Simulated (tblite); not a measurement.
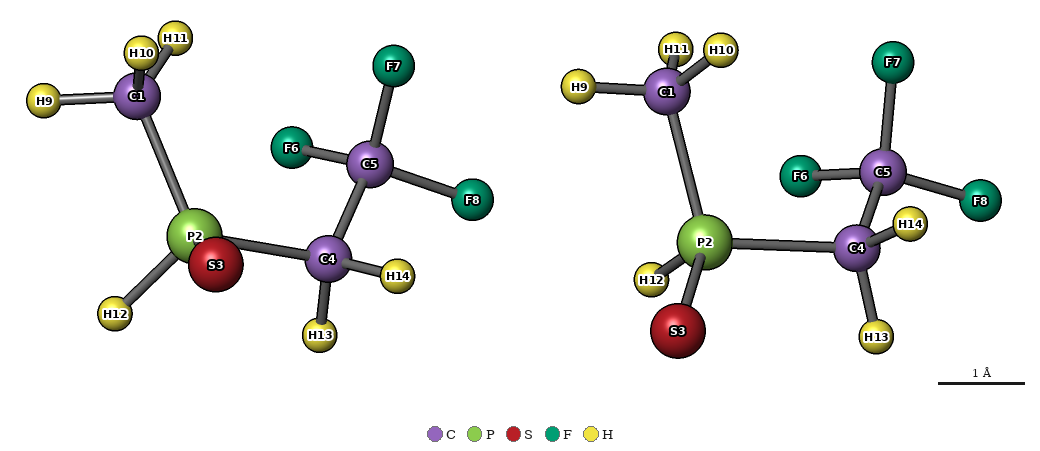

Two geometries of C3H6F3PS, drawn at one scale. One is the start of a relaxation, the other its converged end. Style: ball-and-stick. Shown at a tilt.

Level of theory: tblite, GFN2-xTB geometry optimisation, gas phase. 

Which one is relaxed?

The right one is the relaxed one. The largest move after the best rigid fit is that of S3, 1.05 Å. Largest moves by element: S 1.05 Å, H 0.87 Å, F 0.49 Å, C 0.26 Å, P 0.15 Å. Near-neighbour distances that change, for instance: P2–S3 1.741 → 1.927 Å, P2–C4 1.783 → 1.860 Å, C5–F8 1.389 → 1.339 Å, C1–P2 1.778 → 1.826 Å. Bond angles that change, for instance: C1–P2–C4 116.3° → 106.3°, C1–P2–S3 106.9° → 116.6°, C4–P2–H12 109.7° → 100.3°. Groups turn about C1–P2 by about 55°, P2–C4 by about 45°. Over 107 geometry steps the energy falls by 41.0 kcal/mol.

Run time: the GFN2-xTB geometry optimisation behind this (14 atoms in its input) needed 0.73 s (wall time) on one thread of Arm Neoverse V1, with a peak memory of 0.18 GiB. The host was shared with other jobs, which can slow a run.
